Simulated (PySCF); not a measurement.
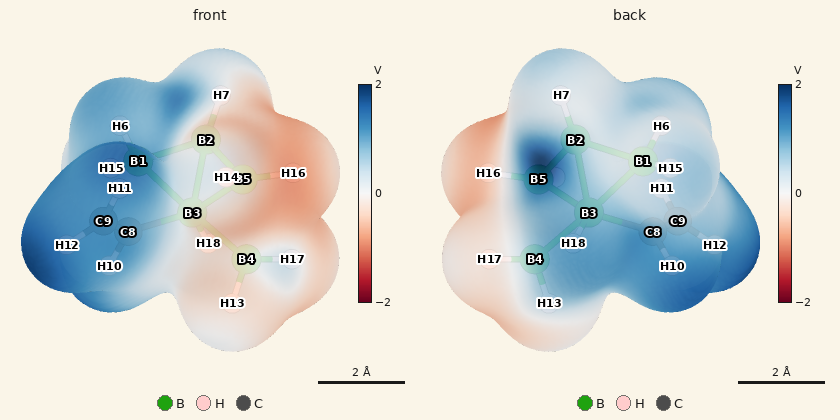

Figure 1: C2H11B5 (nido-B5H9 (vinyl for H, site b on B)). The molecular electrostatic potential painted on the density surface at 0.004 e/bohr³, seen from the front and from behind; the colour scale runs from red (negative) to blue (positive).

Geometry: GFN2-xTB.

Theory: PySCF 2.14.0, BP86/pcSseg-1, SCF density, gas phase, non-relativistic.

```json
{"atom": "B", "x (Å)": "-1.0157", "y (Å)": "0.8712", "z (Å)": "0.9841"}
{"atom": "B", "x (Å)": "0.4884", "y (Å)": "1.5061", "z (Å)": "0.5096"}
{"atom": "B", "x (Å)": "-0.1912", "y (Å)": "0.2708", "z (Å)": "-0.4855"}
{"atom": "B", "x (Å)": "0.5453", "y (Å)": "-0.1343", "z (Å)": "-1.9471"}
{"atom": "B", "x (Å)": "1.5670", "y (Å)": "0.4598", "z (Å)": "-0.2890"}
{"atom": "H", "x (Å)": "-0.5857", "y (Å)": "0.7476", "z (Å)": "2.0863"}
{"atom": "H", "x (Å)": "0.7467", "y (Å)": "2.5764", "z (Å)": "0.8880"}
{"atom": "C", "x (Å)": "-1.0290", "y (Å)": "-0.8960", "z (Å)": "0.2811"}
{"atom": "C", "x (Å)": "-0.5862", "y (Å)": "-1.7540", "z (Å)": "1.2126"}
{"atom": "H", "x (Å)": "-1.9570", "y (Å)": "-1.1745", "z (Å)": "-0.2104"}
{"atom": "H", "x (Å)": "0.3321", "y (Å)": "-1.5788", "z (Å)": "1.7492"}
{"atom": "H", "x (Å)": "-1.1126", "y (Å)": "-2.6626", "z (Å)": "1.4658"}
{"atom": "H", "x (Å)": "0.3253", "y (Å)": "-1.2309", "z (Å)": "-2.3158"}
{"atom": "H", "x (Å)": "2.0411", "y (Å)": "-0.4063", "z (Å)": "0.3685"}
{"atom": "H", "x (Å)": "-2.1451", "y (Å)": "1.1924", "z (Å)": "0.9344"}
{"atom": "H", "x (Å)": "2.3924", "y (Å)": "1.0239", "z (Å)": "-0.9166"}
{"atom": "H", "x (Å)": "0.9477", "y (Å)": "0.5997", "z (Å)": "-2.7680"}
{"atom": "H", "x (Å)": "-0.7635", "y (Å)": "0.5894", "z (Å)": "-1.5471"}
```

Describe the electrostatic potential map.

Answer. The most negative region (about −0.9 V, or −21 kcal/mol for a unit charge) lies over H14, the most positive (about +1.8 V, or +42 kcal/mol for a unit charge) over B2 and H12.

How polar is the molecule by this calculation?

Answer. Its dipole moment is 3.45 D.

Cost: the BP86/pcSseg-1 NMR shielding run behind this (18 atoms in its input) took 44 s on one thread of Arm Neoverse V1, with a peak memory of 0.67 GiB. The host was shared with other jobs, which can slow a run.
